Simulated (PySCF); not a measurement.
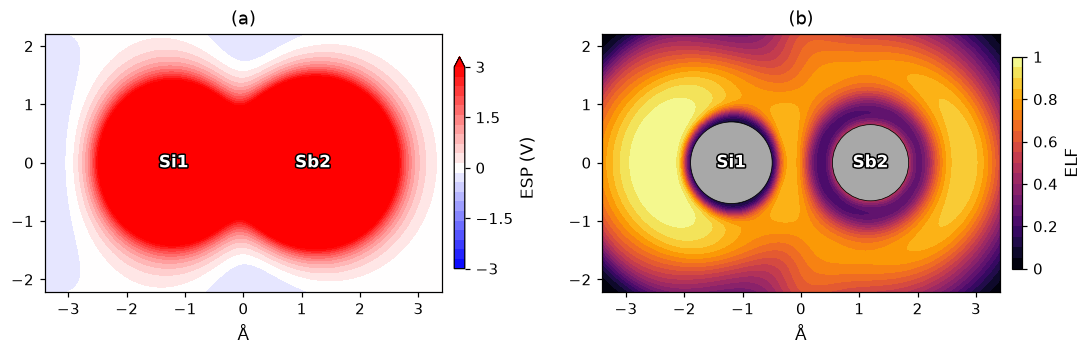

The picture shows: SiSb (doublet). (a) electrostatic potential; (b) electron localisation function on a plane that holds the molecular axis. Grey discs cover the atomic cores in the ELF map.

Core potentials replace the inner electrons of Sb.

All numbers below come from PBE0/def2-SVP, non-relativistic Hamiltonian with scalar-relativistic core potentials where named, at a bond length of 2.386 Å in PySCF.

```json
{"atom": "Si", "x (Å)": "0.0000", "y (Å)": "0.0000", "z (Å)": "-1.9376"}
{"atom": "Sb", "x (Å)": "0.0000", "y (Å)": "0.0000", "z (Å)": "0.4484"}
```

**What does the map show?**

The section cuts through Si and Sb sites.
Si–Sb (2.39 Å): the ELF peaks at about 0.85 in the valence shell of Si, 1.0 Å from its nucleus, and drops to about 0.20 between the two atoms.
The ELF also peaks beside Sb2 and Si1, away from the bonds: non-bonding electrons, paired or unpaired.
Outside the dense part of the molecule the potential is most negative (−0.4 V) near Si1.
